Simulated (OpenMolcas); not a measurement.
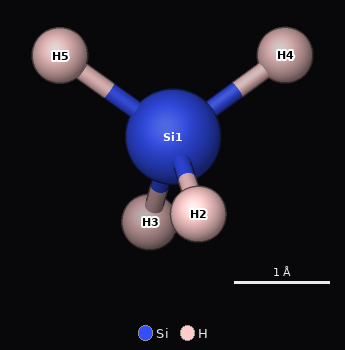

The input geometry (ball-and-stick view, seen at a tilt; atoms are numbered from 1 in the order of the input). Bond lengths as drawn: H–Si 1.48 Å.

Run report: SiH₄, single-point calculation (part 1 of 2)

SiH₄, multiplicity 3, SMILES [SiH4], computed with NEVPT2/ANO-RCC-VDZP, DKH2 (OpenMolcas 26.06).

The geometry is that of the parent species in another charge or spin state. The geometry comes from this level: PBE0-D4/def2-TZVP.

## The input
```
>>> EXPORT MOLCAS_PRINT=2

&GATEWAY
  Coord
  5
  angstrom
  Si       0.000000       0.000000      -0.000100
  H        0.967600      -0.688400       0.890900
  H       -1.331000       0.044900       0.656000
  H       -0.105100      -0.740300      -1.282600
  H        0.468500       1.383800      -0.264200
  Basis=ANO-RCC-VDZP
  Group=NoSym
  RICD

&SEWARD

&RASSCF
  FileOrb=$CurrDir/step2.RasOrb
  Spin=3
  Nactel=6 0 0
  Inactive=6
  Ras2=6
  OrbListing=Nothing
  OrbAppear=Compact

&CASPT2
  PC-NEVPT2
```

Machine: 1 thread of Intel Xeon @ 2.50GHz (Skylake/Cascade Lake), 176 GiB of memory available, shared host.

Run as:
```bash
export MOLCAS_MEM=1860
pymolcas step8.input > step8.log
```

## Log
```
--- Start Module: gateway ---

                                              &GATEWAY

                       available to each process: 1.9 GB of memory, 1 thread

++    Symmetry information:
      ---------------------

                    Character Table for C1

                             E
                    a        1  x, y, xy, Rz, z, xz, Ry, yz, Rx, I
--

++    Basis set information:
      ----------------------

      Basis set label: SI.ANO-RCC...4S3P1D.

      Electronic valence basis set:
      ------------------
      Associated Effective Charge  14.000000 au
      Associated Actual Charge     14.000000 au
      Nuclear Model: Point charge

      Shell  nPrim  nBasis  Cartesian Spherical Contaminant
         s      17       4        X
         p      12       3        X
         d       5       1                 X

      Basis set label: H.ANO-RCC...2S1P.

      Electronic valence basis set:
      ------------------
      Associated Effective Charge   1.000000 au
      Associated Actual Charge      1.000000 au
      Nuclear Model: Point charge

      Shell  nPrim  nBasis  Cartesian Spherical Contaminant
         s       8       2        X
         p       4       1        X
--

++    Molecular structure info:
      -------------------------

                    ************************************************
                    **** Cartesian Coordinates / bohr, angstrom ****
                    ************************************************

     Center  Label                x              y              z                     x              y              z
        1      SI1              0.000000       0.000000      -0.000189              0.000000       0.000000      -0.000100
        2      H2               1.828499      -1.300887       1.683557              0.967600      -0.688400       0.890900
        3      H3              -2.515225       0.084849       1.239660             -1.331000       0.044900       0.656000
        4      H4              -0.198610      -1.398964      -2.423763             -0.105100      -0.740300      -1.282600
        5      H5               0.885337       2.615003      -0.499266              0.468500       1.383800      -0.264200

                    ***************************************
                    *    InterNuclear Distances / bohr    *
                    ***************************************

               1 SI1           2 H2            3 H3            4 H4            5 H5
    1 SI1      0.000000
    2 H2       2.805480        0.000000
    3 H3       2.805492        4.580966        0.000000
    4 H4       2.805398        4.581361        4.581384        0.000000
    5 H5       2.805555        4.581317        4.581415        4.581546        0.000000

                    *******************************************
                    *    InterNuclear Distances / angstrom    *
                    *******************************************

               1 SI1           2 H2            3 H3            4 H4            5 H5
    1 SI1      0.000000
    2 H2       1.484596        0.000000
    3 H3       1.484602        2.424143        0.000000
    4 H4       1.484553        2.424352        2.424364        0.000000
    5 H5       1.484636        2.424329        2.424381        2.424450        0.000000

                    **************************************
                    *    Valence Bond Angles / degree    *
                    **************************************
                          Atom centers                 Phi
                      2 H2       1 SI1      3 H3       109.46
                      2 H2       1 SI1      4 H4       109.47
                      2 H2       1 SI1      5 H5       109.47
                      3 H3       1 SI1      4 H4       109.48
                      3 H3       1 SI1      5 H5       109.47
                      4 H4       1 SI1      5 H5       109.48
--

            Nuclear Potential Energy             21.27058826 au

--- Stop Module: gateway /rc=_RC_ALL_IS_WELL_ ---

--- Start Module: seward ---

                                              &SEWARD

                       available to each process: 1.9 GB of memory, 1 thread

               SEWARD will generate:
                  Multipole Moment integrals up to order  2
                  Kinetic Energy integrals
                  Nuclear Attraction integrals (point charge)
                  One-Electron Hamiltonian integrals
                  Velocity integrals
                  Relativistic Douglas-Kroll-Hess integrals:
                    - Parametrization         : EXP
                    - DKH order of Hamiltonian: 2
                    - DKH order of Properties : 0
                         - multipole moment operators
                         - electric potential operators
                         - contact operators
                  Orbital angular momentum around (  0.0000   0.0000  -0.0002 )
                  Velocity quadrupole around (  0.0000   0.0000  -0.0002 )
                  Atomic mean-field integrals
                  RI decomposed two-electron repulsion integrals stored Cholesky style
                   - acCD auxiliary basis
                   - CD Threshold:   1.00E-04

                   Integrals are discarded if absolute value <: 1.00E-14
                   Integral cutoff threshold is set to       <: 1.00E-16

            Nuclear Potential Energy             21.27058826 au

      Basis set specifications :
      Symmetry species         a
      Basis functions           38

--- Stop Module: seward /rc=_RC_ALL_IS_WELL_ ---
--- Module seward spent 1 second ---

--- Start Module: rasscf ---

                                              &RASSCF

                       available to each process: 1.9 GB of memory, 1 thread

      Header of the ONEINT file:
      --------------------------

      OrdInt status: non-squared

      Cartesian coordinates in angstrom:
      -----------------------------------------------------
      No.  Label        X            Y            Z
      -----------------------------------------------------
       1   SI1        0.00000000   0.00000000  -0.00010000
       2   H2         0.96760000  -0.68840000   0.89090000
       3   H3        -1.33100000   0.04490000   0.65600000
       4   H4        -0.10510000  -0.74030000  -1.28260000
       5   H5         0.46850000   1.38380000  -0.26420000
      -----------------------------------------------------
      Nuclear repulsion energy =   21.27058826

++    Wave function specifications:
      -----------------------------

      Number of closed shell electrons          12
      Number of electrons in active shells       6
      Max number of holes in RAS1 space          0
      Max nr of electrons in RAS3 space          0
      Number of inactive orbitals                6
      Number of active orbitals                  6
      Number of secondary orbitals              26
      Spin quantum number                      1.0
      State symmetry                             1
--

++    Orbital specifications:
      -----------------------

      Symmetry species                           1
                                                 a
      Frozen orbitals                            0
      Inactive orbitals                          6
      Active orbitals                            6
      RAS1 orbitals                              0
      RAS2 orbitals                              6
      RAS3 orbitals                              0
      Secondary orbitals                        26
      Deleted orbitals                           0
      Number of basis functions                 38
--

++    CI expansion specifications:
      ----------------------------

      Number of CSFs                           189
      Number of determinants                   225
      Number of root(s) required                 1
      Root chosen for geometry opt.              1
      CI root used                               1

      highest root included in the CI            1
      max. size of the explicit Hamiltonian    189
--

++    Optimization specifications:
      ----------------------------

      RASSCF algorithm: LK RI/DF
      Maximum number of macro iterations       200
      Maximum number of SX iterations          100
      Threshold for RASSCF energy            1.000E-08
      Threshold for max MO rotation          1.000E-01
      Threshold for max BLB element          1.000E-04
      Level shift parameter                  5.000E-01
      Make Quasi-Newton update
--

      The MO-coefficients are taken from the file:
      step2.RasOrb
      Title: RASSCF average (pseudo-natural) orbitals

      Total molecular charge    0.00

      ************************************************************************************************************************
      *                                            Wave function control section                                             *
      ************************************************************************************************************************

                                         RASSCF iterations: Energy and convergence statistics
                                         ----------------------------------------------------
```

Time and hardware: the OpenMolcas run behind this (5 atoms in its input) took 7.2 s of wall time on one thread of Intel Xeon Platinum 8259CL (Skylake/Cascade Lake). The machine was shared, so the time is rough.
